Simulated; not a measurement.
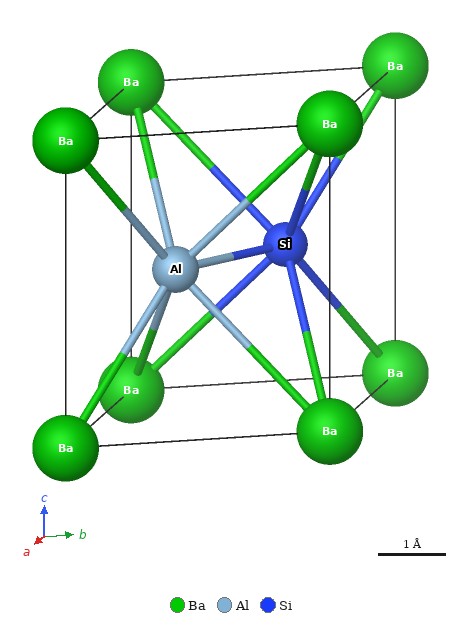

*The structure as given in the input (ball-and-stick view of the cell of the calculation, seen slightly off an axis). An atom can appear more than once, as a periodic image.*

**Run report: BaAlSi, band-structure calculation**

BaAlSi (3 atoms in the cell), computed with DFT, PBEsol, all-electron LAPW, scalar-relativistic, no spin polarisation.

It belongs to a series of runs on one base structure; here: volume scaled by 0.85, LAPW.

## Input
```yaml
crystal:
  lattice:
    - [4.1594705962, 0.0, 0.0]
    - [-2.0797352981, 3.6022072026, 0.0]
    - [0.0, 0.0, 4.7640225169]
  atoms:
    - { symbol: Ba, position: [0.0, 0.0, 0.0] }
    - { symbol: Al, position: [0.6666666667, 0.3333333333, 0.5] }
    - { symbol: Si, position: [0.3333333333, 0.6666666667, 0.5] }
kpoints:
  mp_grid: { grid: [10, 10, 7] }
  band_path:
    path:
      - [0.0, 0.0, 0.0]
      - [0.5, 0.0, 0.0]
      - [0.3333333333, 0.3333333333, 0.0]
      - [0.0, 0.0, 0.0]
      - [0.0, 0.0, 0.5]
      - [0.5, 0.0, 0.5]
      - [0.3333333333, 0.3333333333, 0.5]
      - [0.0, 0.0, 0.5]
      - [0.5, 0.0, 0.5]
    npoints: 6
scf:
  occupations: { method: fermi_dirac, width: 0.05 }
hamiltonian:
  xc: pbesol
  pseudopotentials: { kind: all_electron, lapw: { basis_error: 0.001 } }
output:
  forces: true
  stress: true
  eigenvalues: true
  populations: true
```

Launched with:
```bash
dft run input.yaml --threads 1 --pin off --max-ram 3072MiB --backend cpu --events-out ev --progress --plain --runs-dir out
```

## The program's output
```
Ba: projections on atomic orbitals take those of the free atom 1s2 2s2 2p6 3s2 3p6 3d10 4s2 4p6 4d10 5s2 5p6 6s2, of charge +0.00 (hamiltonian.pseudopotentials.projection_atoms)
Al: projections on atomic orbitals take those of the free atom 1s2 2s2 2p6 3s2 3p1, of charge +0.00 (hamiltonian.pseudopotentials.projection_atoms)
Si: projections on atomic orbitals take those of the free atom 1s2 2s2 2p6 3s2 3p2, of charge +0.00 (hamiltonian.pseudopotentials.projection_atoms)
LAPW: plane waves up to 7.509 Å⁻¹, error target 1.0e-3 eV per atom; small_component_spin mean_spin; Al in spheres of 1.217 Å, 11 of its electrons in bands, Dirac shells []; Si in spheres of 1.184 Å, 12 of its electrons in bands, Dirac shells []; Ba in spheres of 1.411 Å, 28 of its electrons in bands, Dirac shells [] (how accurate: hamiltonian.pseudopotentials.lapw.basis_error, Limitations)
Engine: dft, x86_64-unknown-linux-gnu
Pseudopotentials: kind: all_electron
Pseudopotential: Ba, LAPW, valence charge 28, lapw/all_electron/scalar/gaussian/Ba, Koelling and Harmon's equation, gaussian nucleus
Pseudopotential: Al, LAPW, valence charge 11, lapw/all_electron/scalar/gaussian/Al, Koelling and Harmon's equation, gaussian nucleus
Pseudopotential: Si, LAPW, valence charge 12, lapw/all_electron/scalar/gaussian/Si, Koelling and Harmon's equation, gaussian nucleus
Functional definition: PBEsol
  exchange = pbesol_x
  correlation = pbesol_c
Crystal: 3 atoms, lattice volume = 71.381 Å³
Basis set: ecut = 214.8224797291474 eV, 527 PW (Γ), exchange–correlation at level 2
Bands: 31, of which v1, the nominal top of the filled ones, is band 26 counted from 1 (25 counted from 0)
Symmetry: 12 space group operations
Space group: P-6m2 (ITA 187), of the structure as read, at distance tolerance 4.1e-5 Å
k-points: 56 of 700 (time reversal used)
Non-local potential: Ba, projectors of the file, none
Non-local potential: Al, projectors of the file, none
Non-local potential: Si, projectors of the file, none
Initial density: superposition of atomic densities (chi_scale 0.1, normalization cell, long waves kept (reshape's long-wave potential 0.00 eV rms))
Initial wavefunctions: plane waves of lowest kinetic energy (no species holds an atomic orbital)
Functional: x = pbesol(κ = 0.804, μ = 0.12345679012345678), c = pbesol(β = 0.046)
iter 1 solved again at ethr=1.13e-3 eV; its pass at ethr=1.00e-1 eV (dr2=5.79e-1 eV) is discarded
SCF iter   1: F=—  HF=-235759.128801 eV  |F-HF|=—  |Δ(HF+E_count)|=         —  Δρ=2.22e-2  dr2=5.81e-1  ethr=1.13e-3  ⟨swp⟩=2.0  Hψ=11843  notcnv=0
preconditioner: auto → Kerker (q_TF=auto, 2.580 Å⁻¹)  [metal: Δε(μ)=0.067 eV  Ē_g=10.525 eV  σ=0.050 eV  W_gap=0.29  n_scr=20 (ndim 8)  ℏωp=17.0 eV  f_vac=0.000  D(μ)=2.40/eV (n_scr^D=20)]
SCF iter   2: F=—  HF=-235759.037481 eV  |F-HF|=—  |Δ(HF+E_count)|=   9.13e-2  Δρ=1.47e-2  dr2=2.77e-1  ethr=1.13e-3  ⟨swp⟩=2.0  Hψ=5466  notcnv=0
iter 3 solved again at ethr=4.17e-5 eV; its pass at ethr=5.42e-4 eV (dr2=2.13e-2 eV) is discarded
SCF iter   3: F=—  HF=-235758.972754 eV  |F-HF|=—  |Δ(HF+E_count)|=   6.47e-2  Δρ=3.35e-3  dr2=2.11e-2  ethr=4.17e-5  ⟨swp⟩=2.0  Hψ=9140  notcnv=0
SCF iter   4: F=—  HF=-235758.968326 eV  |F-HF|=—  |Δ(HF+E_count)|=         —  Δρ=9.58e-4  dr2=1.00e-3  ethr=4.13e-5  ⟨swp⟩=3.0  Hψ=5609  notcnv=0
the basis was enlarged: its passes take 193.5 KiB over the memory plan, 1 of 1 planned eigensolver slots
SCF iter   5: F=—  HF=-235758.967349 eV  |F-HF|=—  |Δ(HF+E_count)|=   9.77e-4  Δρ=4.76e-4  dr2=2.96e-4  ethr=1.96e-6  ⟨swp⟩=2.0  Hψ=5166  notcnv=0
SCF iter   6: F=—  HF=-235758.967316 eV  |F-HF|=—  |Δ(HF+E_count)|=   3.29e-5  Δρ=1.42e-4  dr2=3.07e-5  ethr=5.80e-7  ⟨swp⟩=2.6  Hψ=5204  notcnv=0
SCF iter   7: F=—  HF=-235758.967307 eV  |F-HF|=—  |Δ(HF+E_count)|=   8.95e-6  Δρ=4.30e-5  dr2=4.18e-6  ethr=6.02e-8  ⟨swp⟩=2.5  Hψ=5197  notcnv=0
SCF iter   8: F=—  HF=-235758.967305 eV  |F-HF|=—  |Δ(HF+E_count)|=   1.83e-6  Δρ=1.98e-5  dr2=7.26e-7  ethr=8.19e-9  ⟨swp⟩=2.8  Hψ=5221  notcnv=0
SCF iter   9: F=-235758.967305 eV  HF=-235758.967305 eV  |F-HF|=3.68e-8  |Δ(HF+E_count)|=   1.12e-7  Δρ=7.61e-6  dr2=9.54e-8  ethr=1.42e-9  ⟨swp⟩=2.7  Hψ=5222  notcnv=0
SCF 1 converged in 9 iterations: F = -235758.967305 eV  dr2 = 9.54e-8
NSCF: frozen V_eff on 49 k-points
SCF converged after 9 iterations
Free energy (F): -235758.967305 eV
Harris-Foulkes:  -235758.967305 eV  (|F-HF|=3.68e-8)
Internal energy: -235758.949143 eV  (E = F + TS)
E sigma→0 (E₀):  -235758.958224 eV
Entropy (-TS):   -0.018162 eV (-6.054 meV/atom)
Fermi energy:    11.188291 eV
--- Per-component energies (eV) ---
  E_band       = -3325.116238
  E_kinetic    = 250281.565555
  E_xc         = -6355.766765
  E_electrostatic = -479684.747933  (all electrons and nuclei)
  E_smearing   = -0.018162  (= −TS)
  E_closure    = 0.000000  (closes the sum)
  E_atoms      = -235745.958153  (free atoms, spherical and without spin; not in F)
  Σ components = -235758.967305   (vs F -235758.967305, Δ=0.00e0)
  Basis errors (estimates in eV, not in F): energy 4.9e-4 per atom: plane waves 4.5e-4 (2.5e-4 summed), levels above the bands 9.2e-37, relativity 1.1e-8, radial functions 4.6e-5, core shells 3.7e-11; eigenvalues (radial functions only) 1.2e-5; not estimated: angular momenta, meshes, grids; target (lapw.basis_error) 1.0e-3; muffin-tin radii Al 1.217 Å, Si 1.184 Å, Ba 1.411 Å
--- Forces (eV/Å), atoms counted from 1 ---
  atom   1  Ba     0.00000000     0.00000000     0.00000000
  atom   2  Al     0.00000000     0.00000000     0.00000000
  atom   3  Si     0.00000000    -0.00000000     0.00000000
  max |Σ_I F_I| component: 4.05e-18 eV/Å
--- Stress (GPa, compression-positive) ---
        7.839452       0.000000       0.000000
        0.000000       7.839452       0.000000
        0.000000       0.000000       7.797563
  P = ⅓ Tr σ = 7.8255 GPa (78.255 kbar)
--- Band table (eV; the first three rows and the last of 56) ---
  k-point 0: bands = ["-225.3472", "-162.5702", "-162.5626", "-162.5626", "-121.8556", "-91.2036", "-78.1276", "-78.1276", "-78.1207", "-71.5038", "-71.4974", "-71.4974", "-71.4926", "-71.4926", "-52.8920", "-52.8694", "-52.8694", "-15.9481", "-1.4499", "-0.9139", "-0.9139", "1.6689", "9.9810", "9.9810", "10.2804", "10.8952", "12.3910", "13.9390", "13.9390", "15.6190", "15.6190"]
  k-point 1: bands = ["-225.3472", "-162.5702", "-162.5626", "-162.5626", "-121.8556", "-91.2036", "-78.1276", "-78.1276", "-78.1206", "-71.5038", "-71.4974", "-71.4974", "-71.4926", "-71.4926", "-52.8920", "-52.8694", "-52.8694", "-15.9457", "-1.5993", "-0.9090", "-0.9090", "1.9413", "9.4612", "10.0422", "10.0422", "11.6670", "12.5149", "13.4245", "13.4245", "15.1334", "15.1334"]
  k-point 2: bands = ["-225.3472", "-162.5702", "-162.5626", "-162.5626", "-121.8556", "-91.2036", "-78.1276", "-78.1276", "-78.1206", "-71.5038", "-71.4974", "-71.4974", "-71.4926", "-71.4926", "-52.8920", "-52.8694", "-52.8694", "-15.9404", "-1.8797", "-0.8980", "-0.8980", "2.5379", "8.4580", "10.1937", "10.1937", "12.7133", "12.7978", "12.7978", "12.8476", "14.2021", "14.2021"]
  k-point 55: bands = ["-225.3472", "-162.5702", "-162.5626", "-162.5626", "-121.8556", "-91.2036", "-78.1276", "-78.1276", "-78.1206", "-71.5038", "-71.4974", "-71.4974", "-71.4926", "-71.4926", "-52.8920", "-52.8695", "-52.8695", "-15.8507", "-1.5606", "-1.4976", "-1.3977", "3.5560", "5.4516", "8.4731", "10.3355", "11.1499", "14.7182", "15.1760", "15.5346", "16.1329", "16.4896"]
--- Löwdin populations: 3 sites ---
  site symbol       q [e]
     0     Ba     54.2271
     1     Al     13.6218
     2     Si     14.7207
  spilling = 0.005186 (of n_electrons = 83.000000)
```

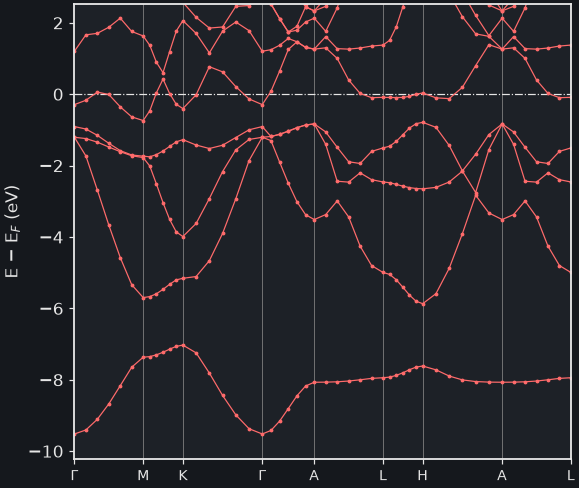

*Band structure along Γ–M–K–Γ–A–L–H–A–L, with energies from the Fermi level.*

Bands cross the Fermi level: a metal at this level of theory.

## Results in brief

- outcome: converged
- space group (tolerance 0.01 Å): P-6m2 (187)
- electrons in bands (core shells apart): 51
- free energy: −235758.9673 eV
- Fermi energy: 11.188 eV
- pressure: 7.83 GPa
- electronic character: metal
- largest force (length of the vector): under 0.001 eV/Å
- hardware: 1 thread of Intel Xeon @ 2.50GHz (Skylake/Cascade Lake), 32 GiB of memory available, shared host
- wall time: 42 s
- peak memory: 0.42 GiB

The cell is under a pressure of 7.8 GPa at this level, so it is not at its equilibrium volume.
